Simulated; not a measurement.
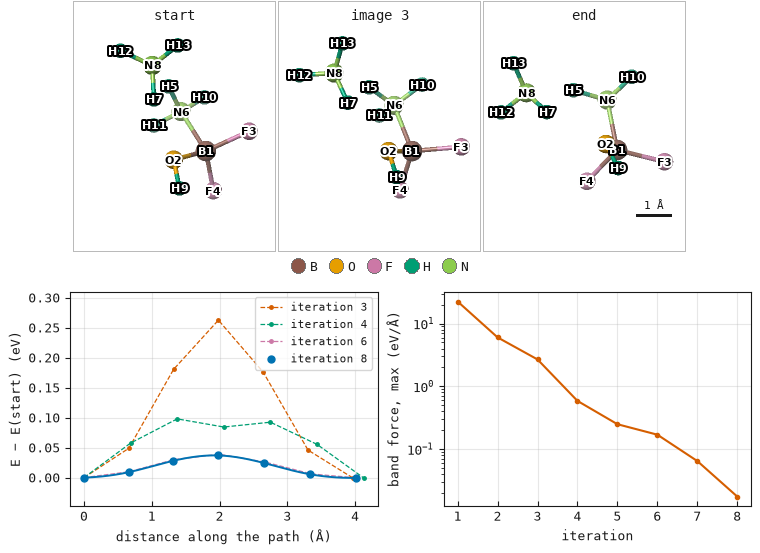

A nudged-elastic-band calculation for BN$_{2}$H$_{7}$OF$_{2}$. Images are numbered from 0 (start) to 6 (end). The plot follows the band through its iterations. The picture is a ball-and-stick view, seen from a free direction.

Method: RKS CAM-B3LYP-D4/6-31G.

Input file:
```yaml
crystal:
  periodic: [false, false, false]
  atoms:
    - { symbol: B, position_ang: [-0.914326, 0.239021, -0.913579] }
    - { symbol: O, position_ang: [-1.416883, -0.13714, 0.391097] }
    - { symbol: F, position_ang: [-0.600263, -0.864576, -1.75687] }
    - { symbol: F, position_ang: [-1.751195, 1.164507, -1.589605] }
    - { symbol: H, position_ang: [0.979833, 0.313997, 0.100651] }
    - { symbol: "N", position_ang: [0.486255, 0.949126, -0.613034] }
    - { symbol: H, position_ang: [0.08705, -0.882334, 1.314243] }
    - { symbol: "N", position_ang: [1.11272, -0.895195, 1.283451] }
    - { symbol: H, position_ang: [-2.359293, -0.363181, 0.414319] }
    - { symbol: H, position_ang: [1.021536, 1.033804, -1.475411] }
    - { symbol: H, position_ang: [0.331603, 1.871902, -0.21061] }
    - { symbol: H, position_ang: [1.55015, -0.674914, 2.169405] }
    - { symbol: H, position_ang: [1.472611, -1.754817, 0.885844] }
basis:
  gaussian: { orbitals: "6-31G" }
hamiltonian:
  xc: cam_b3lyp
  dispersion: d4
neb:
  order_check: false
  images: 5
  f_tol: 0.05
  max_iterations: 60
  initial_path: linear
  final_atoms:
    - { symbol: B, position_ang: [-0.98540438, 0.47142796, -0.70235818] }
    - { symbol: O, position_ang: [-1.16037909, -0.89453261, -0.25494745] }
    - { symbol: F, position_ang: [-1.60759446, 0.7405638, -1.94961744] }
    - { symbol: F, position_ang: [-1.3490884, 1.45213136, 0.26504544] }
    - { symbol: H, position_ang: [1.01527128, 0.228428, 0.02531834] }
    - { symbol: "N", position_ang: [0.59493866, 0.62779942, -0.88049547] }
    - { symbol: H, position_ang: [0.1624895, -1.09817001, 1.13665654] }
    - { symbol: "N", position_ang: [1.02373574, -0.65192936, 1.47034896] }
    - { symbol: H, position_ang: [-2.06311602, -1.23824246, -0.33454633] }
    - { symbol: H, position_ang: [0.91032326, 0.08584417, -1.68291017] }
    - { symbol: H, position_ang: [0.83645211, 1.60876826, -1.00720931] }
    - { symbol: H, position_ang: [0.84735007, -0.02964588, 2.25069789] }
    - { symbol: H, position_ang: [1.77481972, -1.30224265, 1.66391817] }
```

Run as
```bash
dft run input.yaml --threads 2 --pin off --max-ram 3072MiB --backend cpu --events-out ev --progress --plain --runs-dir out
```

Did the band converge, and can the barrier be trusted?

The run is converged, with reservations. The band converged in 8 iterations. The largest component of the band force went from 22 to 0.018 eV/Å. The climbing image converged on the top of the path. Its curvatures weren't checked. The straight starting path can push atoms close together and costs iterations. The first iteration put the highest image at 7.061 eV. The two ends have nearly the same energy, and the highest point, image 3, lies 0.037 eV above the start.

Cost: 75 s on 2 threads of Intel(R) Xeon(R) Platinum 8488C (Sapphire Rapids) (shared host), peak memory 0.21 GiB.
